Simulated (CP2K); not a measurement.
# Hydrogen peroxide: O 1s absorption

Hydrogen peroxide (H₂O₂) as a free molecule: its O 1s excitations, computed by linear-response time-dependent DFT in CP2K (PBE with 45 % exact exchange, aug-cc-pVTZ basis) at a relaxed geometry; the core level is corrected by the GW2X method. Each line is drawn as a Gaussian of 0.4 eV full width. The dashed line marks the ionisation threshold.

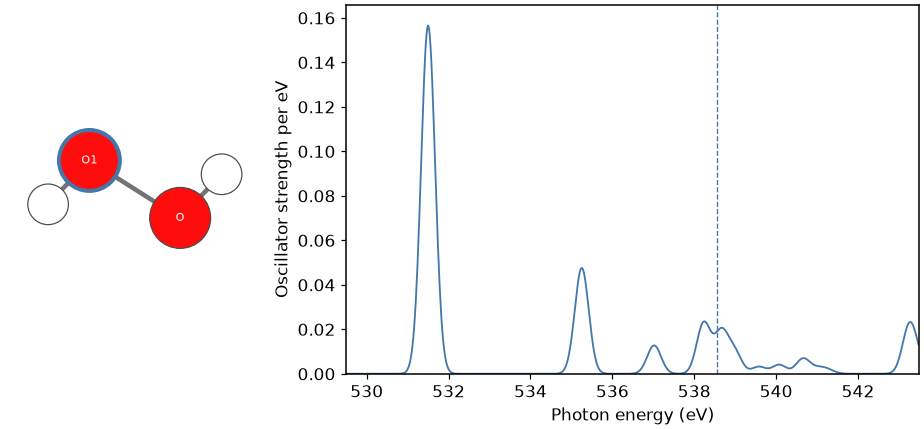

The first maximum lies at 531.5 eV, 7.1 eV below the threshold at 538.6 eV. O1 stands for two atoms with the same bonds; the curves are for one atom. Measured lines are widened by vibrations, which aren't included, and lines and thresholds may lie up to about 3 eV away. Past the threshold the finite basis replaces the continuum by separate lines, which shouldn't be read one by one.

Measured cost: 10 s on 2 threads of Arm Neoverse V2, shared host (CP2K, core-level spectrum, PBEh(45%), all-electron, H2O2, 4 atoms, basis aug-cc-pVTZ).
